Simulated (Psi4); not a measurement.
**SnH$_{2}$OF: single-point calculation**

SnH$_{2}$OF, multiplicity 2, SMILES [OH][SnH][F], computed with MP2/def2-QZVPP, UHF, core potentials def2 (Psi4 1.11).

The geometry comes from this level: PBE0-D4/def2-TZVP.

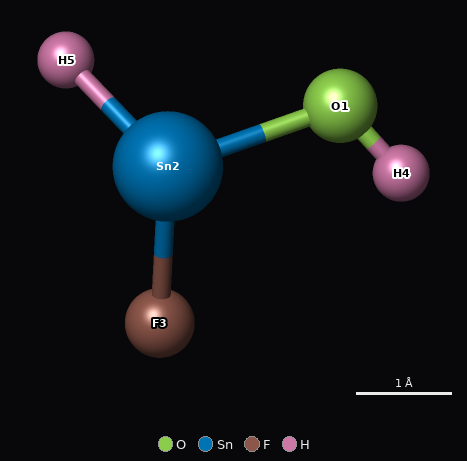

Fig. 1: The structure as given in the input (ball-and-stick view, seen at a tilt; atoms are numbered from 1 in the order of the input). Sticks mark near contacts. Bond lengths as drawn: F–Sn 1.93 Å, H–O 0.96 Å, H–Sn 1.74 Å and O–Sn 1.96 Å.

The input (calc.inp):
```
memory 1600 MB

molecule molecule1 {
  0 2
  O     -0.684100    -1.180600     0.020800
  Sn     0.295400     0.403600     0.636100
  F     -0.050500     1.682400    -0.773100
  H     -1.495200    -0.969000    -0.450900
  H      1.984200    -0.010100     0.525500
  symmetry c1
}

set {
  reference uhf
  puream true
  scf_type df
  num_frozen_docc 6
  maxiter 150
}

result, w = energy('mp2/def2-QZVPP', return_wfn=True)
```

Run as:
```bash
psi4 -i calc.inp -o calc.out -n 1
```

Output:
```
Psi4 1.11 release

   => Loading Basis Set <=

    Name: DEF2-QZVPP
    Role: ORBITAL
    Keyword: BASIS

    !!!  WARNING: ECP capability is in beta. Please check occupations closely.  !!!

         ---------------------------------------------------------
                                   SCF
                              UHF Reference
                        1 Threads,   1525 MiB Core
         ---------------------------------------------------------

  ==> Geometry <==

    Molecular point group: c1
    Full point group: C1

    Geometry (in Angstrom), charge = 0, multiplicity = 2:

       Center              X                  Y                   Z               Mass
    ------------   -----------------  -----------------  -----------------  -----------------
         O           -0.837119038934    -1.566073415128    -0.374264310271    15.994914619570
         SN           0.142380961066     0.018126584872     0.241035689729   119.902201630000
         F           -0.203519038934     1.296926584872    -1.168164310271    18.998403162730
         H           -1.648219038934    -1.354473415128    -0.845964310271     1.007825032230
         H            1.831180961066    -0.395573415128     0.130435689729     1.007825032230

  Running in c1 symmetry.

  Rotational constants: A =      0.35771  B =      0.19820  C =      0.13263 [cm^-1]
  Rotational constants: A =  10723.85222  B =   5941.73909  C =   3976.01434 [MHz]
  Nuclear repulsion =  134.684409566784183

  Charge       = 0
  Multiplicity = 2
  Electrons    = 41
  Nalpha       = 21
  Nbeta        = 20

  ==> Algorithm <==

  SCF Algorithm Type is DF.
  DIIS enabled.
  MOM disabled.
  Fractional occupation disabled.
  Guess Type is SAD.
  Energy threshold   = 1.00e-08
  Density threshold  = 1.00e-08
  Integral threshold = 1.00e-12

  ==> Primary Basis <==

  Basis Set: DEF2-QZVPP
    Blend: DEF2-QZVPP
    Number of shells: 76
    Number of basis functions: 256
    Number of Cartesian functions: 318
    Spherical Harmonics?: true
    Max angular momentum: 4

  Core potential: DEF2-QZVPP
    Number of shells: 4
    Number of ECP primitives: 18
    Number of ECP core electrons: 28
    Max angular momentum: 3

   => Loading Basis Set <=

    Name: (DEF2-QZVPP AUX)
    Role: JKFIT
    Keyword: DF_BASIS_SCF

  ==> Integral Setup <==

  DFHelper Memory: AOs need 0.206 GiB; user supplied 1.118 GiB.
  SCF_SUBTYPE=INCORE selected. In-core MEM_DF algorithm will be used.
  Using in-core AOs.

  ==> MemDFJK: Density-Fitted J/K Matrices <==

    J tasked:                   Yes
    K tasked:                   Yes
    wK tasked:                   No
    Memory [MiB]:              1144
    Algorithm:                 Core
    Schwarz Cutoff:           1E-12
    Mask sparsity (%):       5.6763
    Fitting Condition:        1E-10

   => Auxiliary Basis Set <=

  Basis Set: (DEF2-QZVPP AUX)
    Blend: DEF2-UNIVERSAL-JKFIT
    Number of shells: 108
    Number of basis functions: 408
    Number of Cartesian functions: 535
    Spherical Harmonics?: true
    Max angular momentum: 5

  Minimum eigenvalue in the overlap matrix is 3.2619837007E-04.
  Reciprocal condition number of the overlap matrix is 4.8531433132E-05.
    Using symmetric orthogonalization.

  ==> Pre-Iterations <==

  SCF Guess: Superposition of Atomic Densities via on-the-fly atomic UHF (no occupation information).

   -------------------------
    Irrep   Nso     Nmo
   -------------------------
     A        256     256
   -------------------------
    Total     256     256
   -------------------------

  ==> Iterations <==

                           Total Energy        Delta E     RMS |[F,P]|

   @DF-UHF iter SAD:  -386.67539736196255   -3.86675e+02   0.00000e+00
   @DF-UHF iter   1:  -388.71605969569140   -2.04066e+00   2.96800e-03 DIIS/ADIIS
   @DF-UHF iter   2:  -388.83540927801312   -1.19350e-01   2.20045e-03 DIIS/ADIIS
   @DF-UHF iter   3:  -388.92896230962981   -9.35530e-02   2.14991e-04 DIIS/ADIIS
   @DF-UHF iter   4:  -388.93071738126400   -1.75507e-03   9.08525e-05 DIIS
   @DF-UHF iter   5:  -388.93127169644328   -5.54315e-04   2.90277e-05 DIIS
   @DF-UHF iter   6:  -388.93136737026646   -9.56738e-05   1.48044e-05 DIIS
   @DF-UHF iter   7:  -388.93138635231600   -1.89820e-05   6.67462e-06 DIIS
   @DF-UHF iter   8:  -388.93139195545979   -5.60314e-06   3.18050e-06 DIIS
   @DF-UHF iter   9:  -388.93139371716666   -1.76171e-06   1.61405e-06 DIIS
   @DF-UHF iter  10:  -388.93139424215229   -5.24986e-07   7.80369e-07 DIIS
   @DF-UHF iter  11:  -388.93139433163492   -8.94826e-08   3.67721e-07 DIIS
   @DF-UHF iter  12:  -388.93139435614489   -2.45100e-08   1.34736e-07 DIIS
   @DF-UHF iter  13:  -388.93139435938434   -3.23945e-09   4.47461e-08 DIIS
   @DF-UHF iter  14:  -388.93139435962905   -2.44711e-10   2.34933e-08 DIIS
   @DF-UHF iter  15:  -388.93139435969550   -6.64500e-11   1.15136e-08 DIIS
   @DF-UHF iter  16:  -388.93139435971892   -2.34195e-11   6.33739e-09 DIIS
  Energy and wave function converged.

  ==> Post-Iterations <==

   @Spin Contamination Metric:   1.436862675E-02
   @S^2 Expected:                7.500000000E-01
   @S^2 Observed:                7.643686267E-01
   @S   Expected:                5.000000000E-01
   @S   Observed:                5.000000000E-01

    Orbital Energies [Eh]
    ---------------------

    Alpha Occupied:

       1A    -26.235952     2A    -20.555654     3A     -5.902434
       4A     -4.094936     5A     -4.090168     6A     -4.088053
       7A     -1.527441     8A     -1.387852     9A     -1.360095
      10A     -1.356780    11A     -1.355291    12A     -1.350333
      13A     -1.284213    14A     -0.716969    15A     -0.646944
      16A     -0.607996    17A     -0.604879    18A     -0.556578
      19A     -0.528308    20A     -0.505245    21A     -0.367790

    Alpha Virtual:

      22A      0.054022    23A      0.058728    24A      0.090177
      25A      0.115738    26A      0.139790    27A      0.169738
      28A      0.175614    29A      0.198624    30A      0.224418
      31A      0.235209    32A      0.271129    33A      0.296302
      34A      0.318165    35A      0.355751    36A      0.411196
      37A      0.452252    38A      0.456208    39A      0.494224
      40A      0.498445    41A      0.520624    42A      0.533759
      43A      0.539367    44A      0.558308    45A      0.590934
      46A      0.609755    47A      0.655827    48A      0.661311
      49A      0.668212    50A      0.683844    51A      0.697814
      52A      0.707305    53A      0.725520    54A      0.730215
      55A      0.738570    56A      0.780219    57A      0.840014
      58A      0.862274    59A      0.916051    60A      0.951500
      61A      0.984334    62A      1.031595    63A      1.118330
      64A      1.191434    65A      1.205619    66A      1.248440
      67A      1.335478    68A      1.362207    69A      1.366071
      70A      1.380724    71A      1.391671    72A      1.401885
      73A      1.415949    74A      1.430434    75A      1.480313
      76A      1.503122    77A      1.547073    78A      1.570678
      79A      1.582550    80A      1.622515    81A      1.661383
      82A      1.710731    83A      1.720129    84A      1.731854
      85A      1.741507    86A      1.779768    87A      1.783909
      88A      1.824136    89A      1.900004    90A      1.919523
      91A      1.948702    92A      1.956373    93A      1.966563
      94A      1.990210    95A      2.006731    96A      2.029346
      97A      2.057226    98A      2.071574    99A      2.143984
     100A      2.171569   101A      2.188062   102A      2.221098
     103A      2.267691   104A      2.320248   105A      2.343894
     106A      2.374170   107A      2.415738   108A      2.424355
     109A      2.506758   110A      2.525664   111A      2.539963
     112A      2.573767   113A      2.675453   114A      2.693429
     115A      2.798064   116A      2.863235   117A      2.895354
     118A      2.901440   119A      2.929652   120A      2.976278
     121A      2.993917   122A      3.095256   123A      3.131304
     124A      3.270095   125A      3.312359   126A      3.376356
     127A      3.421525   128A      3.469711   129A      3.505296
     130A      3.524322   131A      3.629004   132A      3.758675
     133A      3.837685   134A      3.935309   135A      4.020571
     136A      4.090496   137A      4.231167   138A      4.279758
     139A      4.441091   140A      4.537538   141A      4.571283
     142A      4.603002   143A      4.619128   144A      4.640569
     145A      4.678726   146A      4.700735   147A      4.752807
     148A      4.789683   149A      4.888086   150A      4.913967
     151A      4.960634   152A      5.078489   153A      5.190571
     154A      5.547464   155A      5.563306   156A      5.710736
     157A      5.878397   158A      5.903071   159A      5.945558
     160A      5.967681   161A      6.088688   162A      6.100186
     163A      6.124485   164A      6.151938   165A      6.167720
     166A      6.225234   167A      6.266012   168A      6.323645
     169A      6.462149   170A      6.497253   171A      6.539255
     172A      6.919000   173A      6.928015   174A      6.946536
     175A      6.980894   176A      7.565887   177A      7.604119
     178A      7.680241   179A      7.697581   180A      7.810763
     181A      8.017254   182A      8.041686   183A      8.108874
     184A      8.199602   185A      8.260071   186A      8.275772
     187A      8.296992   188A      8.315324   189A      8.524983
     190A      8.712423   191A      8.725471   192A      8.891869
     193A      9.056800   194A      9.131578   195A      9.212497
     196A      9.410635   197A      9.426983   198A      9.571504
     199A      9.605106   200A      9.881409   201A      9.947481
     202A      9.984305   203A     10.066158   204A     10.107261
     205A     10.125079   206A     10.373067   207A     10.678692
     208A     10.690970   209A     10.938709   210A     11.349460
     211A     11.434080   212A     11.705527   213A     11.721833
     214A     11.751560   215A     11.891714   216A     12.025339
     217A     12.047856   218A     12.048763   219A     12.050024
     220A     12.058965   221A     12.060622   222A     12.060700
     223A     12.071837   224A     12.081216   225A     12.130336
     226A     12.354095   227A     12.492927   228A     12.700650
     229A     12.924919   230A     13.019383   231A     13.069741
     232A     14.444777   233A     14.481738   234A     14.511648
     235A     15.337588   236A     15.343041   237A     15.375651
     238A     15.386840   239A     15.497486   240A     15.522253
     241A     15.557676   242A     15.903766   243A     16.636501
     244A     16.652862   245A     16.885541   246A     16.909750
     247A     17.173016   248A     17.219086   249A     35.255094
     250A     35.315471   251A     35.359928   252A     49.201759
     253A     55.468458   254A     73.098223   255A    256.290407
     256A    288.661178

    Beta Occupied:

       1A    -26.233076     2A    -20.550619     3A     -5.897331
       4A     -4.089914     5A     -4.088833     6A     -4.085236
       7A     -1.519556     8A     -1.381612     9A     -1.354291
      10A     -1.353155    11A     -1.352541    12A     -1.345159
      13A     -1.272309    14A     -0.693557    15A     -0.635159
      16A     -0.602597    17A     -0.593795    18A     -0.524514
      19A     -0.493751    20A     -0.477613

    Beta Virtual:

      21A     -0.014685    22A      0.064778    23A      0.067335
      24A      0.104319    25A      0.125067    26A      0.159554
      27A      0.183402    28A      0.187905    29A      0.215856
      30A      0.241347    31A      0.254069    32A      0.274974
      33A      0.304391    34A      0.328206    35A      0.371237
      36A      0.415363    37A      0.456725    38A      0.460230
      39A      0.502064    40A      0.513336    41A      0.530193
      42A      0.543527    43A      0.547731    44A      0.569000
      45A      0.599144    46A      0.613529    47A      0.667962
      48A      0.673378    49A      0.690659    50A      0.704058
      51A      0.712070    52A      0.719503    53A      0.733194
      54A      0.738460    55A      0.754308    56A      0.792972
      57A      0.851640    58A      0.875622    59A      0.926527
      60A      0.955956    61A      0.994489    62A      1.035362
      63A      1.124978    64A      1.194081    65A      1.213171
      66A      1.254730    67A      1.341367    68A      1.367815
      69A      1.370680    70A      1.387431    71A      1.399446
      72A      1.413533    73A      1.426415    74A      1.436857
      75A      1.489285    76A      1.507823    77A      1.556081
      78A      1.577247    79A      1.589580    80A      1.630057
      81A      1.667699    82A      1.720481    83A      1.727147
      84A      1.742466    85A      1.751478    86A      1.787270
      87A      1.794489    88A      1.832030    89A      1.908224
      90A      1.929750    91A      1.955823    92A      1.963303
      93A      1.980820    94A      1.997716    95A      2.015401
      96A      2.036286    97A      2.060851    98A      2.075729
      99A      2.148617   100A      2.179020   101A      2.194335
     102A      2.228162   103A      2.271673   104A      2.325346
     105A      2.348941   106A      2.381767   107A      2.420102
     108A      2.430726   109A      2.511835   110A      2.532407
     111A      2.544928   112A      2.582925   113A      2.686583
     114A      2.701091   115A      2.801070   116A      2.868153
     117A      2.902526   118A      2.907775   119A      2.935807
     120A      2.981883   121A      2.997419   122A      3.098459
     123A      3.133678   124A      3.273391   125A      3.316043
     126A      3.378578   127A      3.426092   128A      3.472947
     129A      3.508693   130A      3.526444   131A      3.632820
     132A      3.762158   133A      3.841919   134A      3.938746
     135A      4.024704   136A      4.093871   137A      4.235166
     138A      4.282464   139A      4.445672   140A      4.541281
     141A      4.574250   142A      4.604195   143A      4.620891
     144A      4.644451   145A      4.680470   146A      4.703140
     147A      4.754777   148A      4.793247   149A      4.891379
     150A      4.916668   151A      4.964901   152A      5.081147
     153A      5.195109   154A      5.550053   155A      5.565945
     156A      5.716857   157A      5.879991   158A      5.907487
     159A      5.949195   160A      5.975825   161A      6.089346
     162A      6.100947   163A      6.127289   164A      6.152420
     165A      6.169660   166A      6.226347   167A      6.267382
     168A      6.328884   169A      6.463805   170A      6.498682
     171A      6.541700   172A      6.919623   173A      6.931996
     174A      6.947432   175A      6.981766   176A      7.566260
     177A      7.604413   178A      7.682960   179A      7.699569
     180A      7.811805   181A      8.025971   182A      8.050719
     183A      8.109400   184A      8.199878   185A      8.262965
     186A      8.284247   187A      8.298068   188A      8.323355
     189A      8.533100   190A      8.721211   191A      8.734155
     192A      8.892881   193A      9.057759   194A      9.132694
     195A      9.220573   196A      9.412966   197A      9.429328
     198A      9.573377   199A      9.606961   200A      9.884023
     201A      9.950607   202A      9.987113   203A     10.067690
     204A     10.109396   205A     10.126090   206A     10.375287
     207A     10.679959   208A     10.692252   209A     10.940341
     210A     11.351082   211A     11.435895   212A     11.706651
     213A     11.726330   214A     11.756137   215A     11.895830
     216A     12.027834   217A     12.048549   218A     12.049931
     219A     12.050611   220A     12.060137   221A     12.061058
     222A     12.061093   223A     12.072957   224A     12.082100
     225A     12.132659   226A     12.356509   227A     12.496115
     228A     12.703755   229A     12.931075   230A     13.023258
     231A     13.074958   232A     14.446967   233A     14.485814
     234A     14.514460   235A     15.338684   236A     15.344173
     237A     15.377614   238A     15.388761   239A     15.500293
     240A     15.524311   241A     15.560373   242A     15.906150
     243A     16.638127   244A     16.654572   245A     16.889003
     246A     16.911806   247A     17.175957   248A     17.219949
     249A     35.258534   250A     35.316500   251A     35.360002
     252A     49.203192   253A     55.469710   254A     73.098912
     255A    256.290752   256A    288.661517

    Final Occupation by Irrep:
              A
    DOCC [    20 ]
    SOCC [     1 ]
    NA   [    21 ]
    NB   [    20 ]

  @DF-UHF Final Energy:  -388.93139435971892

   => Energetics <=

    Nuclear Repulsion Energy =            134.6844095667841827
    One-Electron Energy =                -889.5630796775234330
    Two-Electron Energy =                 365.9472757510202996
    Total Energy =                       -388.9313943597189223

  UHF NO Occupations:
  HONO-2 :   19  A 1.9986573
  HONO-1 :   20  A 1.9947326
  HONO-0 :   21  A 1.0000000
  LUNO+0 :   22  A 0.0052674
  LUNO+1 :   23  A 0.0013427
  LUNO+2 :   24  A 0.0002761
  LUNO+3 :   25  A 0.0001099

Computation Completed

Properties will be evaluated at   0.000000,   0.000000,   0.000000 [a0]

Properties computed using the SCF density matrix

 Multipole Moments:

 ------------------------------------------------------------------------------------
     Multipole            Electronic (a.u.)      Nuclear  (a.u.)        Total (a.u.)
 ------------------------------------------------------------------------------------

 L = 1.  Multiply by 2.5417464519 to convert [e a0] to [Debye]
 Dipole X            :          9.8902987           -9.8516725            0.0386262
 Dipole Y            :          4.1863544           -4.1715894            0.0147651
 Dipole Z            :         17.7744293          -16.8569933            0.9174360
 Magnitude           :                                                    0.9183675

 ------------------------------------------------------------------------------------

	total time  =          6 seconds =       0.10 minutes

  //>>>>>>>>>>>>>>>>>>>>>>>>>>>>>>>>>>>//
  //               DFMP2               //
  //<<<<<<<<<<<<<<<<<<<<<<<<<<<<<<<<<<<//

   => Loading Basis Set <=

    Name: (DEF2-QZVPP AUX)
    Role: RIFIT
    Keyword: DF_BASIS_MP2

	 --------------------------------------------------------
	                          DF-MP2
	      2nd-Order Density-Fitted Moller-Plesset Theory
	              UMP2 Wavefunction,   1 Threads

	 --------------------------------------------------------

	 --------------------------------------------------------
	                 NBF =   256, NAUX =   670
	 --------------------------------------------------------
	   CLASS    FOCC     OCC    AOCC    AVIR     VIR    FVIR
	   ALPHA       6      21      15     235     235       0
	    BETA       6      20      14     236     236       0
	 --------------------------------------------------------

	-----------------------------------------------------------
	 ==================> DF-MP2 Energies <====================
	-----------------------------------------------------------
	 Reference Energy          =    -388.9313943597189223 [Eh]
	 Singles Energy            =      -0.0000000000000000 [Eh]
	 Same-Spin Energy          =      -0.3224004801568252 [Eh]
	 Opposite-Spin Energy      =      -0.7360878330816728 [Eh]
	 Correlation Energy        =      -1.0584883132384979 [Eh]
	 Total Energy              =    -389.9898826729574353 [Eh]
	-----------------------------------------------------------
	 ================> DF-SCS-MP2 Energies <==================
	-----------------------------------------------------------
	 SCS Same-Spin Scale       =       0.3333333333333333 [-]
	 SCS Opposite-Spin Scale   =       1.2000000000000000 [-]
	 SCS Same-Spin Energy      =      -0.1074668267189417 [Eh]
	 SCS Opposite-Spin Energy  =      -0.8833053996980074 [Eh]
	 SCS Correlation Energy    =      -0.9907722264169491 [Eh]
	 SCS Total Energy          =    -389.9221665861358588 [Eh]
	-----------------------------------------------------------

	total time  =          2 seconds =       0.03 minutes

    Psi4 run time: 0:00:08.29
```

Key numbers:

```json
{"quantity": "outcome", "value": "converged"}
{"quantity": "total energy", "value": "−389.989883 hartree"}
{"quantity": "SCF energy", "value": "−388.931394 hartree"}
{"quantity": "MP2 energy", "value": "−389.989883 hartree"}
{"quantity": "correlation energy", "value": "−1.058488 hartree"}
{"quantity": "basis functions", "value": "256"}
{"quantity": "⟨S²⟩", "value": "0.764"}
{"quantity": "hardware", "value": "1 thread of Intel Xeon (Emerald Rapids), 16 GiB of memory available, shared host"}
{"quantity": "wall time", "value": "9.3 s"}
{"quantity": "peak memory", "value": "0.59 GiB"}
```
